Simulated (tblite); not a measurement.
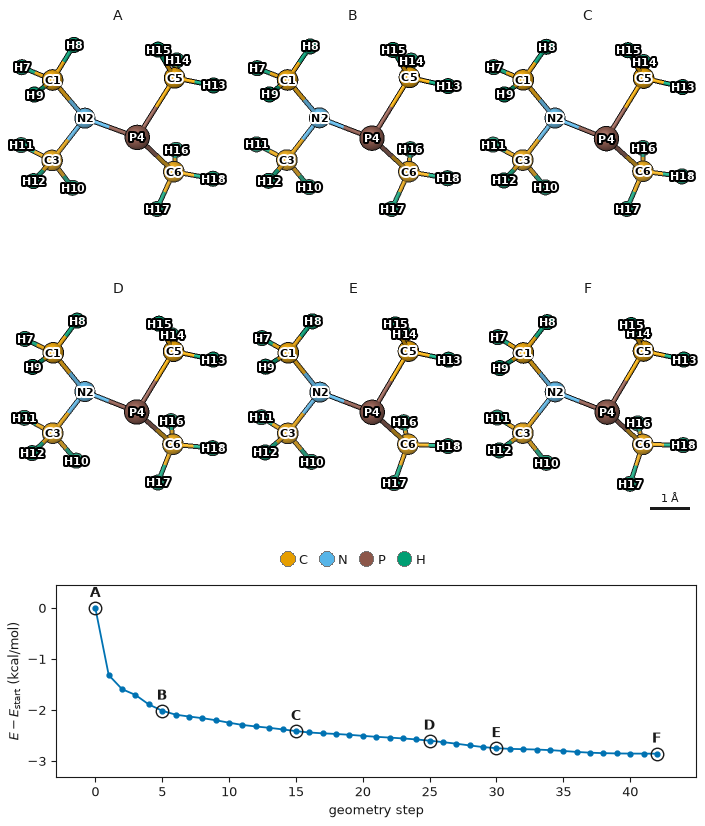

Frames of a relaxation of C₄H₁₂NP, marked on the history of the run. Style: ball-and-stick. Shown at a tilt.

The calculation used GFN2-xTB geometry optimisation, gas phase (tblite). 

What happens along the run?

The energy falls by 2.85 kcal/mol in 42 geometry steps. The largest move after the best rigid fit is that of H14, 0.22 Å. Largest moves by element: H 0.22 Å, P 0.09 Å, N 0.03 Å, C 0.03 Å. Among the contacts that change: N2–P4 1.727 → 1.754 Å, P4–C5 1.833 → 1.856 Å, N2–C3 1.472 → 1.453 Å, C3–H11 1.109 → 1.092 Å. Bond angles that change, for instance: N2–P4–C5 100.4° → 96.6°, H7–C1–H8 105.2° → 108.4°, N2–C3–H10 112.6° → 110.1°. From step 0 to 5: H atoms move most (0.05 Å), energy −2.01 kcal/mol. From step 5 to 15: H14 moves most (0.07 Å), energy −0.40 kcal/mol. From step 15 to 25: H atoms move most (0.06 Å), energy −0.19 kcal/mol. From step 25 to 30: H atoms move most (0.07 Å), energy −0.15 kcal/mol. From step 30 to 42: H atoms move most (0.06 Å), energy −0.11 kcal/mol.

```json
{"step": "0", "E − E(0), kcal/mol": "0.00"}
{"step": "1", "E − E(0), kcal/mol": "-1.31"}
{"step": "2", "E − E(0), kcal/mol": "-1.59"}
{"step": "3", "E − E(0), kcal/mol": "-1.70"}
{"step": "4", "E − E(0), kcal/mol": "-1.89"}
{"step": "5", "E − E(0), kcal/mol": "-2.01"}
{"step": "6", "E − E(0), kcal/mol": "-2.09"}
{"step": "7", "E − E(0), kcal/mol": "-2.13"}
{"step": "8", "E − E(0), kcal/mol": "-2.16"}
{"step": "9", "E − E(0), kcal/mol": "-2.20"}
{"step": "10", "E − E(0), kcal/mol": "-2.25"}
{"step": "12", "E − E(0), kcal/mol": "-2.32"}
{"step": "13", "E − E(0), kcal/mol": "-2.35"}
{"step": "15", "E − E(0), kcal/mol": "-2.41"}
{"step": "17", "E − E(0), kcal/mol": "-2.46"}
{"step": "18", "E − E(0), kcal/mol": "-2.47"}
{"step": "20", "E − E(0), kcal/mol": "-2.50"}
{"step": "22", "E − E(0), kcal/mol": "-2.54"}
{"step": "23", "E − E(0), kcal/mol": "-2.56"}
{"step": "25", "E − E(0), kcal/mol": "-2.60"}
{"step": "27", "E − E(0), kcal/mol": "-2.66"}
{"step": "29", "E − E(0), kcal/mol": "-2.72"}
{"step": "30", "E − E(0), kcal/mol": "-2.75"}
{"step": "32", "E − E(0), kcal/mol": "-2.77"}
{"step": "34", "E − E(0), kcal/mol": "-2.78"}
{"step": "35", "E − E(0), kcal/mol": "-2.80"}
{"step": "37", "E − E(0), kcal/mol": "-2.83"}
{"step": "39", "E − E(0), kcal/mol": "-2.85"}
{"step": "40", "E − E(0), kcal/mol": "-2.85"}
{"step": "42", "E − E(0), kcal/mol": "-2.85"}
```
